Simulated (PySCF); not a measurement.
# CF (SMILES [C]F): UPBE/cc-pVTZ

Aim: the vertical doublet–quartet gap of CF at UPBE/cc-pVTZ, from 2 runs. Input form: a Python script.

The calculation is run with PySCF 2.14.0.

4 further runs of the same task are left out: 4 set aside as unsound or not needed. Runs told in other sessions of the task aren't counted.

## (1) The structure to begin with

The species is CF (2 atoms), meant as a doublet with charge 0. As SMILES, `[C]F`. The coordinates come from a GFN2-xTB relaxation.

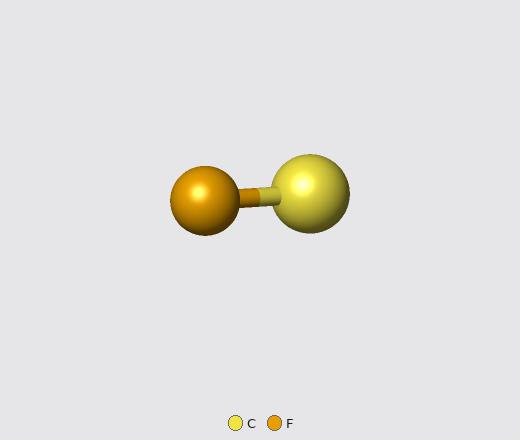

The structure, seen from a chosen angle (carbon yellow, fluorine amber).

## (2) A single-point energy at UPBE/cc-pVTZ

mol.xyz reads:

```xyz
2
CF
C      0.000000     0.000000     0.000000
F      0.000000     0.000000     1.274400
```

run.py reads:

```python
from pyscf import gto, dft

mol = gto.Mole()
mol.atom = 'mol.xyz'
mol.verbose = 4
mol.spin = 1
mol.basis = 'cc-pvtz'
mol.max_memory = 1860
mol.build()

calc0 = dft.UKS(mol, xc='pbe')
calc0.conv_tol = 1e-10
calc0.grids.level = 5
calc0.kernel()
if not calc0.converged:
    calc0 = calc0.newton().run(calc0.mo_coeff, calc0.mo_occ)

e_final = calc0.e_tot
print('E = %.10f Eh' % e_final)
```

The run is started by

```bash
$ OMP_NUM_THREADS=1 python run.py
```

What it wrote:

```text
PySCF version 2.14.0

[INPUT] num. atoms = 2
[INPUT] num. electrons = 15
[INPUT] charge = 0
[INPUT] spin (= nelec alpha-beta = 2S) = 1
[INPUT] symmetry False subgroup None
[INPUT] Mole.unit = angstrom
[INPUT] Symbol           X                Y                Z      unit          X                Y                Z       unit  Magmom
[INPUT]  1 C      0.000000000000   0.000000000000   0.000000000000 AA    0.000000000000   0.000000000000   0.000000000000 Bohr   0.0
[INPUT]  2 F      0.000000000000   0.000000000000   1.274400000000 AA    0.000000000000   0.000000000000   2.408266973146 Bohr   0.0

nuclear repulsion = 22.4227631745763
number of shells = 18
number of NR pGTOs = 84
number of NR cGTOs = 60
basis = cc-pvtz
ecp = {}

[... 35 lines left out ...]
[... the frontier-level lines of each cycle are left out ...]
[... 3 lines left out ...]
[... 42 lines left out ...]
converged SCF energy = -137.688520155288  <S^2> = 0.7530242  2S+1 = 2.0030219
E = -137.6885201553 Eh
```

It took 5.4 s on 1 thread of Arm Neoverse V1, shared host; peak memory 0.29 GiB.

## (3) The quartet at the same level

run.py reads:

```python
from pyscf import gto, dft

mol = gto.M(
    atom='''
C    0.000000   0.000000   0.000000
F    0.000000   0.000000   1.274400
''',
    spin=3,
    verbose=3,
    charge=0,
    basis='cc-pvtz',
    max_memory=1860,
)

myscf = dft.UKS(mol)
myscf.xc = 'pbe'
myscf.conv_tol = 1e-10
myscf.grids.level = 5
myscf.kernel()
if not myscf.converged:
    myscf = myscf.newton().run(myscf.mo_coeff, myscf.mo_occ)

e_tot = myscf.e_tot
print('Final energy', e_tot)
```

The run is started by

```bash
$ OMP_NUM_THREADS=1 python run.py
```

What it wrote:

```text
WARN: HOMO -0.116235057228592 >= LUMO -0.348632276935096

WARN: HOMO -0.212767289587093 >= LUMO -0.306603411239193

WARN: HOMO -0.195628528944494 >= LUMO -0.270489498234619

WARN: HOMO -0.179694538456554 >= LUMO -0.245704671216668

WARN: HOMO -0.185080686147852 >= LUMO -0.247338397139055

WARN: HOMO -0.185026929094299 >= LUMO -0.247260231121942

WARN: HOMO -0.184992999375215 >= LUMO -0.247146611104636

WARN: HOMO -0.185010424395808 >= LUMO -0.247163531758027

WARN: HOMO -0.18500635005306 >= LUMO -0.247160028675285

WARN: HOMO -0.185006705843881 >= LUMO -0.247160103726694

converged SCF energy = -137.557762011574  <S^2> = 3.7523825  2S+1 = 4.0011911
Final energy -137.55776201157434
```

It took 5.1 s on 1 thread of Arm Neoverse V1, shared host; peak memory 0.29 GiB.

## (4) What came out

At UPBE/cc-pVTZ:

| quantity | value |
| --- | --- |
| doublet: total energy | -137.68852 Eh |
| doublet: dipole moment | 0.94 D |
| doublet: HOMO energy (highest over α and β) | -4.46 eV |
| doublet: LUMO energy (lowest over α and β) | -4.02 eV |
| doublet: ⟨S²⟩ | 0.753 |
| quartet: total energy | -137.55776 Eh |
| quartet: dipole moment | 0.32 D |
| quartet: HOMO energy (highest over α and β) | -5.03 eV |
| quartet: ⟨S²⟩ | 3.752 |
| vertical energy of the quartet above the doublet | 3.558 eV |

What this shows: At this shape the quartet lies 3.56 eV (82 kcal/mol) above the doublet.
